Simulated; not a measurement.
Consider Cs2TcCl6 (started from the K2PtCl6 type) (Fm-3m).

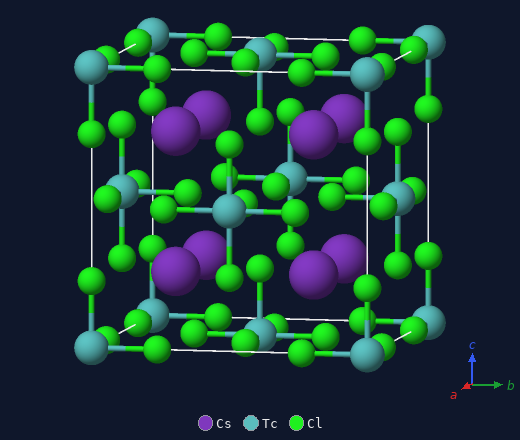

The structure (caesium purple, technetium teal, chlorine green). Some periodic images of atoms are drawn too.

The structure was built from a prototype and need not be the compound's stable phase.

```xyz
9
Lattice="0.0000 4.8789 4.8789 4.8789 0.0000 4.8789 4.8789 4.8789 0.0000" Properties=species:S:1:pos:R:3 pbc="T T T"
Cs    2.4395    2.4395    2.4395
Cs    7.3184    7.3184    7.3184
Tc    0.0000    0.0000    0.0000
Cl    4.8789    4.8789    2.3220
Cl    4.8789    4.8789    7.4358
Cl    4.8789    2.3220    4.8789
Cl    4.8789    7.4358    4.8789
Cl    2.3220    4.8789    4.8789
Cl    7.4358    4.8789    4.8789
```

The structure was relaxed with LDA. The structure type comes from a generator and need not be one that this composition takes. The structure was generated from a model, not taken from a measurement. The runs that relaxed it are not among those shown. The program's search for lower electronic states was switched off, so nothing shows that the state found is the lowest. Spin-orbit coupling is left out unless a run names it. PAW set soft_2, made with PBE.

A constrained-RPA run (non-magnetic LDA; Tc t2g, bands v2 to c1, 2×2×2 mesh, medium accuracy) builds 3 functions on bands 0.60 eV wide, with 3.0 electrons in the window. The bare on-site interaction is 10.7 eV and the bare J 0.34 eV.

Question: What U and J survive the screening?

On the Tc t2g shell, U = 3.01 eV (28 % of the bare value), U′ = 2.45 eV, J = 0.24 eV.

The parent state is non-magnetic and the interaction static (zero frequency); U depends on the window and the orbitals, so it belongs to this model alone. Coarse meshes can leave U off its limit, most where the target bands are metallic.

The run (SCF and constrained RPA, LDA, Cs2TcCl6, 9 atoms, k-mesh 4×4×4, cutoff 500 eV, screening k-mesh 2×2×2) took 25 s on 4 threads of Arm Neoverse V2, shared host.

[Paths, hosts, dates, memory and timing lines, banners, echoed tables and standing remarks are left out of the program output.]

[Logs are printed without paths, hosts, clocks, repeated set-up lines and the standing remarks that a program may print on its own settings, such as how far it seeks lower states.]

[Runs of the session that timed out or met a known fault of the program may be left out.]

[Hosts, paths, dates, database ids (printed as entryN), source tags and the programs' standing remarks are cut or masked in the printed files.]
